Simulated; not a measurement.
## Geometry relaxation, with input and output: TiNH₂Cl₂

TiNH₂Cl₂, multiplicity 2, computed with r2SCAN/def2-SVP, UKS.

Figures and captions count atoms from 1; the log counts them from 0 in places.

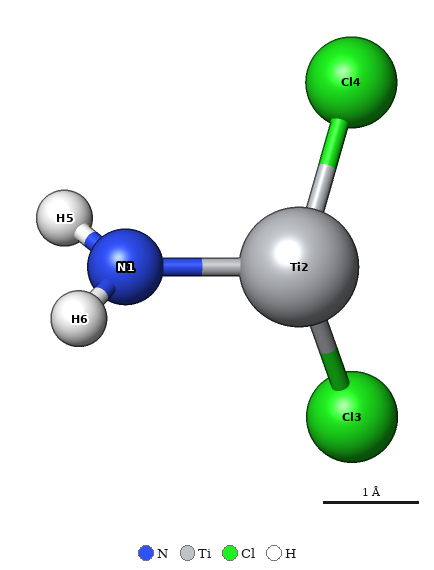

*The starting structure (ball-and-stick view, seen at a tilt; atoms are numbered from 1 in the order of the input). Sticks mark near contacts.*

Bond lengths as drawn: Cl–Ti 2.18 to 2.19 Å, H–N 1.01 Å and N–Ti 1.84 Å.

## Input file
```yaml
basis:
  gaussian:
    orbitals: def2-SVP
crystal:
  periodic: [false, false, false]
  atoms:
    - {symbol: "N", position_ang: [-0.676400, 0.479600, 0.813100]}
    - {symbol: Ti, position_ang: [0.416000, -0.273300, -0.459100]}
    - {symbol: Cl, position_ang: [-0.771400, -1.594700, -1.742800]}
    - {symbol: Cl, position_ang: [1.232300, 1.358700, -1.654500]}
    - {symbol: H, position_ang: [-1.200200, 1.334700, 0.679200]}
    - {symbol: H, position_ang: [-0.861700, 0.068900, 1.718900]}
magnetization:
  spin_polarized: true
  initial_magnetization: 1
hamiltonian:
  xc: r2scan
relax: {}
```

Command:
```bash
dft run input.yaml --threads 1 --pin off --max-ram 3480MiB --events-out events.jsonl --progress --plain --runs-dir runs
```

## What the program printed
```
The last accepted step is kept in runs//last_step.txt (removed where the run ends without a failure and the disk answers)
Functional definition: r2SCAN
  name "r2SCAN"
  parameter k0 = 0.174
  parameter k1 = 0.065
  parameter a1 = 4.9479
  exchange = r2scan_x(k0 = k0, k1 = k1, a1 = a1)
  correlation = r2scan_c
1058 factors; their error is unknown
mean field evaluation 1: about -49663.6516 eV, gradient 4.5e1 eV
mean field evaluation 2: about -49593.4755 eV, gradient 1.1e2 eV
mean field evaluation 4: about -49662.3491 eV, gradient 4.6e1 eV
mean field evaluation 8: about -49672.3626 eV, gradient 3.1e-2 eV
mean field evaluation 16: about -49671.5922 eV, gradient 5.5e0 eV
mean field evaluation 32: about -49671.7837 eV, gradient 1.2e0 eV
mean field -49672.30727353 eV, -1825.4236232030 hartree, gradient 2.1e-5 eV, S^2 0.757140; 6 other end points of the search recorded, 0 dependent functions left out
the calculation of the forces begins
reference -49672.30731622 eV, -1825.4236247720 hartree; 33, 32 occupied and 58, 59 virtual orbitals, 1058 factors
relax step   1: F+E_penalty+E_count = -49672.30727353 eV  Δ(F+E_penalty+E_count) = +0.000e0 eV  max|allowed force component| = 4.707e-1 eV/Å  Δτ_max = 0.0000 Å  (139 SCF iters, accepted)
these checks for a lower state are left out or cut short: starts, cluster_reference, orbital_swaps, neighbouring_geometries, increment
1058 factors; their error is unknown
mean field -49672.41484700 eV, -1825.4275764551 hartree, gradient 2.0e-5 eV, S^2 0.758035; 0 other end points of the search recorded, 0 dependent functions left out
the calculation of the forces begins
reference -49672.41489140 eV, -1825.4275780868 hartree; 33, 32 occupied and 58, 59 virtual orbitals, 1058 factors
relax step   2: F+E_penalty+E_count = -49672.41484700 eV  Δ(F+E_penalty+E_count) = -1.076e-1 eV  max|allowed force component| = 1.145e0 eV/Å  Δτ_max = 0.1590 Å  (51 SCF iters, accepted)
these checks for a lower state are left out or cut short: starts, cluster_reference, orbital_swaps, neighbouring_geometries, increment
1058 factors; their error is unknown
mean field -49672.54445315 eV, -1825.4323393932 hartree, gradient 1.8e-5 eV, S^2 0.758695; 0 other end points of the search recorded, 0 dependent functions left out
the calculation of the forces begins
reference -49672.54449790 eV, -1825.4323410379 hartree; 33, 32 occupied and 58, 59 virtual orbitals, 1058 factors
relax step   3: F+E_penalty+E_count = -49672.54445315 eV  Δ(F+E_penalty+E_count) = -1.296e-1 eV  max|allowed force component| = 1.081e0 eV/Å  Δτ_max = 0.1943 Å  (56 SCF iters, accepted)
these checks for a lower state are left out or cut short: starts, cluster_reference, orbital_swaps, neighbouring_geometries, increment
1058 factors; their error is unknown
mean field evaluation 64: about -49672.6401 eV, gradient 4.0e-5 eV
mean field -49672.64012612 eV, -1825.4358553103 hartree, gradient 1.2e-5 eV, S^2 0.757985; 0 other end points of the search recorded, 0 dependent functions left out
the calculation of the forces begins
reference -49672.64017027 eV, -1825.4358569326 hartree; 33, 32 occupied and 58, 59 virtual orbitals, 1058 factors
relax step   4: F+E_penalty+E_count = -49672.64012612 eV  Δ(F+E_penalty+E_count) = -9.567e-2 eV  max|allowed force component| = 7.749e-1 eV/Å  Δτ_max = 0.2000 Å  (53 SCF iters, accepted)
these checks for a lower state are left out or cut short: starts, cluster_reference, orbital_swaps, neighbouring_geometries, increment
1058 factors; their error is unknown
mean field -49672.69829947 eV, -1825.4379931415 hartree, gradient 1.8e-5 eV, S^2 0.758448; 0 other end points of the search recorded, 0 dependent functions left out
the calculation of the forces begins
reference -49672.69834360 eV, -1825.4379947629 hartree; 33, 32 occupied and 58, 59 virtual orbitals, 1058 factors
relax step   5: F+E_penalty+E_count = -49672.69829947 eV  Δ(F+E_penalty+E_count) = -5.817e-2 eV  max|allowed force component| = 2.617e-1 eV/Å  Δτ_max = 0.2000 Å  (48 SCF iters, accepted)
these checks for a lower state are left out or cut short: starts, cluster_reference, orbital_swaps, neighbouring_geometries, increment
1058 factors; their error is unknown
mean field -49672.72091860 eV, -1825.4388243789 hartree, gradient 1.3e-5 eV, S^2 0.758568; 0 other end points of the search recorded, 0 dependent functions left out
the calculation of the forces begins
reference -49672.72096256 eV, -1825.4388259944 hartree; 33, 32 occupied and 58, 59 virtual orbitals, 1058 factors
relax step   6: F+E_penalty+E_count = -49672.72091860 eV  Δ(F+E_penalty+E_count) = -2.262e-2 eV  max|allowed force component| = 1.757e-1 eV/Å  Δτ_max = 0.2000 Å  (52 SCF iters, accepted)
these checks for a lower state are left out or cut short: starts, cluster_reference, orbital_swaps, neighbouring_geometries, increment
1058 factors; their error is unknown
mean field evaluation 96: about -49672.7221 eV, gradient 2.3e-5 eV
mean field -49672.72208542 eV, -1825.4388672588 hartree, gradient 2.5e-5 eV, S^2 0.758627; 0 other end points of the search recorded, 0 dependent functions left out
the calculation of the forces begins
reference -49672.72212948 eV, -1825.4388688782 hartree; 33, 32 occupied and 58, 59 virtual orbitals, 1058 factors
relax step   7: F+E_penalty+E_count = -49672.72208542 eV  Δ(F+E_penalty+E_count) = -1.167e-3 eV  max|allowed force component| = 4.387e-2 eV/Å  Δτ_max = 0.0446 Å  (44 SCF iters, accepted)
these checks for a lower state are left out or cut short: starts, cluster_reference, orbital_swaps, neighbouring_geometries, increment
1058 factors; their error is unknown
mean field -49672.72237426 eV, -1825.4388778734 hartree, gradient 2.0e-5 eV, S^2 0.758618; 0 other end points of the search recorded, 0 dependent functions left out
the calculation of the forces begins
reference -49672.72241831 eV, -1825.4388794924 hartree; 33, 32 occupied and 58, 59 virtual orbitals, 1058 factors
relax step   8: F+E_penalty+E_count = -49672.72237426 eV  Δ(F+E_penalty+E_count) = -2.888e-4 eV  max|allowed force component| = 1.561e-3 eV/Å  Δτ_max = 0.0098 Å  (47 SCF iters, accepted)
1058 factors; their error is unknown
mean field evaluation 128: about -49672.7224 eV, gradient 1.2e-4 eV
```

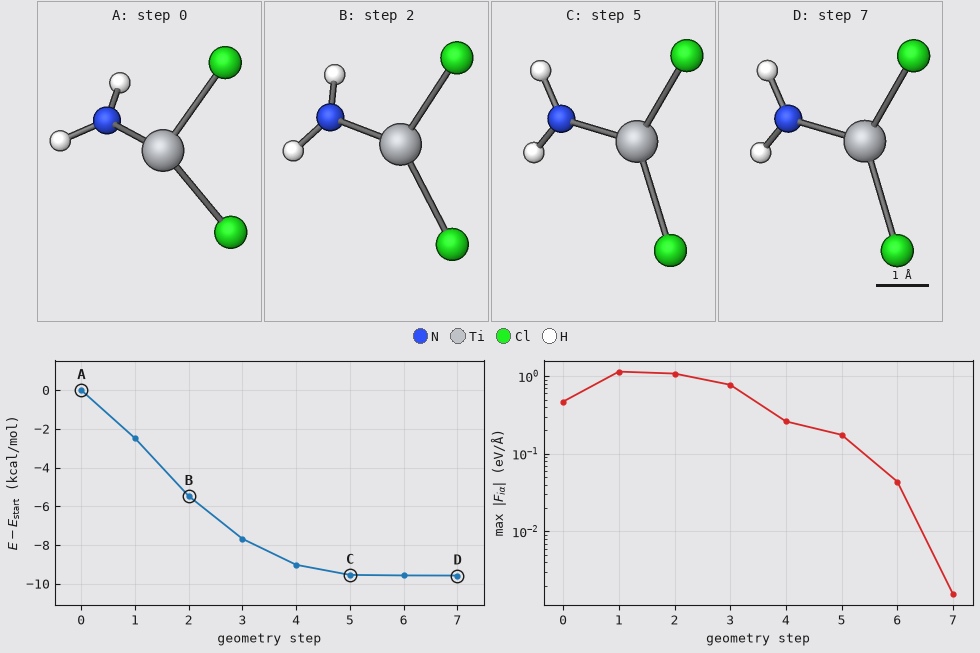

*Frames of the relaxation (ball-and-stick view, seen at a tilt) above the curves, on which the letters mark them (the first geometry is step 0 here and step 1 in the log).*

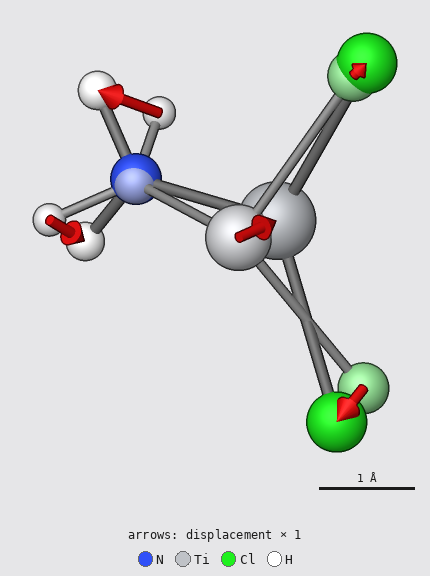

*Start (faint) and end (solid) with the displacements as red arrows, at true length (ball-and-stick view, seen at a tilt). The two geometries are laid on each other by the best rigid fit.*

The energy falls by 9.57 kcal/mol in 7 geometry steps. Largest force component: 0.47 eV/Å at the start, 0.0016 eV/Å at the end. The atom that moves furthest after the best rigid fit is H5 (0.85 Å). Largest moves by element: H 0.85 Å, Ti 0.60 Å, Cl 0.55 Å, N 0.08 Å. Distances before and after: Ti2–Cl4 2.181 → 2.213 Å, Ti2–Cl3 2.192 → 2.213 Å, N1–Ti2 1.838 → 1.856 Å, N1–H5 1.012 → 1.021 Å. Among the angles that change: Cl3–Ti2–Cl4 109.4° → 127.1°, N1–Ti2–Cl4 107.2° → 116.5°, N1–Ti2–Cl3 109.3° → 116.4°. (Atoms are counted from 1 in the order of the input.)

```
mean field -49672.72237426 eV, -1825.4388778734 hartree, gradient 2.1e-5 eV, S^2 0.758618; 6 other end points of the search recorded, 0 dependent functions left out
the calculation of the forces begins
reference -49672.72241831 eV, -1825.4388794924 hartree; 33, 32 occupied and 58, 59 virtual orbitals, 1058 factors
Total energy: -49672.72241831 eV, -1825.4388794924 hartree
Atom 0 at    -0.748420     0.529537     0.810170 Å, force    -0.000467     0.001561     0.000952 eV/Å
Atom 1 at     0.019557     0.003958    -0.796203 Å, force     0.000274    -0.000780    -0.001184 eV/Å
Atom 2 at    -0.473557    -2.034122    -1.502434 Å, force     0.000502     0.000229    -0.000660 eV/Å
Atom 3 at     1.326558     1.482865    -1.796559 Å, force    -0.000315    -0.000515     0.000442 eV/Å
Atom 4 at    -0.614092     1.436235     1.259887 Å, force    -0.000409    -0.001377    -0.000358 eV/Å
Atom 5 at    -1.371446    -0.044571     1.379939 Å, force     0.000415     0.000883     0.000808 eV/Å
Dipole moment:    -0.274990     0.188345     0.575686 e Å
```

## Trajectory as extended XYZ (Å, eV, eV/Å), 8 frames, from step=1 to step=8
```
6
Properties=species:S:1:pos:R:3:forces:R:3 step=1 energy=-49672.30727
N    -0.6764    0.4796    0.8131    0.3037  -0.0524   0.1300
Ti    0.4160   -0.2733   -0.4591   -0.2568   0.0678  -0.2840
Cl   -0.7714   -1.5947   -1.7428   -0.0494  -0.4707  -0.1331
Cl    1.2323    1.3587   -1.6545    0.4298   0.3095  -0.1955
H    -1.2002    1.3347    0.6792   -0.2044   0.2716   0.0656
H    -0.8617    0.0689    1.7189   -0.2230  -0.1257   0.4170
6
Properties=species:S:1:pos:R:3:forces:R:3 step=2 energy=-49672.41485
N    -0.5813    0.5701    0.8919   -0.7880  -1.1451   1.0467
Ti    0.3359   -0.2003   -0.5413   -0.1893   0.3332  -0.3065
Cl   -0.7607   -1.7313   -1.7279    0.1334  -0.0217   0.2045
Cl    1.3230    1.3953   -1.7174    0.0773  -0.1177   0.0558
H    -1.2037    1.3744    0.7738    0.1872   0.0366   0.1295
H    -0.9746   -0.0344    1.6756    0.5795   0.9147  -1.1300
6
Properties=species:S:1:pos:R:3:forces:R:3 step=3 energy=-49672.54445
N    -0.6358    0.5285    0.8831   -0.6974   0.5303   0.1523
Ti    0.2532   -0.1113   -0.6368   -0.3655   0.0345  -0.0606
Cl   -0.7149   -1.8482   -1.6614    0.2268   0.1688   0.1954
Cl    1.3900    1.4271   -1.7578   -0.0137  -0.0780   0.0527
H    -1.1115    1.4669    0.9176    0.6702  -1.0814   0.1058
H    -1.0424   -0.0891    1.6102    0.1796   0.4258  -0.4457
6
Properties=species:S:1:pos:R:3:forces:R:3 step=4 energy=-49672.64013
N    -0.6711    0.5186    0.8625   -0.6147   0.4577   0.6402
Ti    0.1140   -0.0254   -0.6996    0.3471  -0.2676  -0.7749
Cl   -0.6167   -1.9156   -1.5989    0.0437  -0.0101   0.0809
Cl    1.4023    1.4190   -1.7791   -0.0327   0.0267   0.0434
H    -0.9588    1.4922    1.0443    0.2222  -0.4063   0.1080
H    -1.1310   -0.1149    1.5256    0.0344   0.1995  -0.0977
6
Properties=species:S:1:pos:R:3:forces:R:3 step=5 energy=-49672.69830
N    -0.6940    0.5151    0.8493   -0.1671   0.1861   0.0033
Ti    0.0687   -0.0120   -0.7534    0.0815  -0.0671  -0.1404
Cl   -0.5538   -1.9820   -1.5439    0.0170  -0.0312   0.0169
Cl    1.3615    1.4594   -1.7801    0.0023   0.0343  -0.0104
H    -0.7853    1.4935    1.1436    0.0527  -0.2617   0.0978
H    -1.2586   -0.1001    1.4392    0.0136   0.1397   0.0329
6
Properties=species:S:1:pos:R:3:forces:R:3 step=6 energy=-49672.72092
N    -0.7407    0.5254    0.8088   -0.0471   0.0990   0.1757
Ti    0.0494   -0.0068   -0.7816   -0.0193  -0.0029  -0.0517
Cl   -0.4898   -2.0270   -1.5036    0.0135  -0.0125  -0.0030
Cl    1.3206    1.4882   -1.8033    0.0143  -0.0004   0.0007
H    -0.6304    1.4382    1.2575    0.0248  -0.0566  -0.0750
H    -1.3706   -0.0441    1.3771    0.0137  -0.0266  -0.0467
6
Properties=species:S:1:pos:R:3:forces:R:3 step=7 energy=-49672.72209
N    -0.7433    0.5282    0.8134   -0.0186  -0.0011  -0.0439
Ti    0.0119    0.0075   -0.8011    0.0214   0.0039   0.0191
Cl   -0.4711   -2.0355   -1.4993   -0.0053  -0.0013  -0.0049
Cl    1.3284    1.4823   -1.7958   -0.0079  -0.0030  -0.0004
H    -0.6138    1.4361    1.2614    0.0066   0.0043   0.0135
H    -1.3735   -0.0446    1.3762    0.0039  -0.0028   0.0166
6
Properties=species:S:1:pos:R:3:forces:R:3 step=8 energy=-49672.72237
N    -0.7484    0.5295    0.8102   -0.0005   0.0016   0.0010
Ti    0.0196    0.0040   -0.7962    0.0003  -0.0008  -0.0012
Cl   -0.4736   -2.0341   -1.5024    0.0005   0.0002  -0.0007
Cl    1.3266    1.4829   -1.7966   -0.0003  -0.0005   0.0004
H    -0.6141    1.4362    1.2599   -0.0004  -0.0014  -0.0004
H    -1.3714   -0.0446    1.3799    0.0004   0.0009   0.0008
```

## Key numbers

- outcome: converged
- total energy: −1825.438879 hartree
- basis functions: 91
- largest force: 0.002 eV/Å
- ⟨S²⟩: 0.759
- SCF solution under orbital rotations: stable
- dipole moment: 3.20 D
- hardware: 1 thread of Arm Neoverse V1, 24 GiB of memory available, shared host
- wall time: 3.3 min
- peak memory: 0.28 GiB
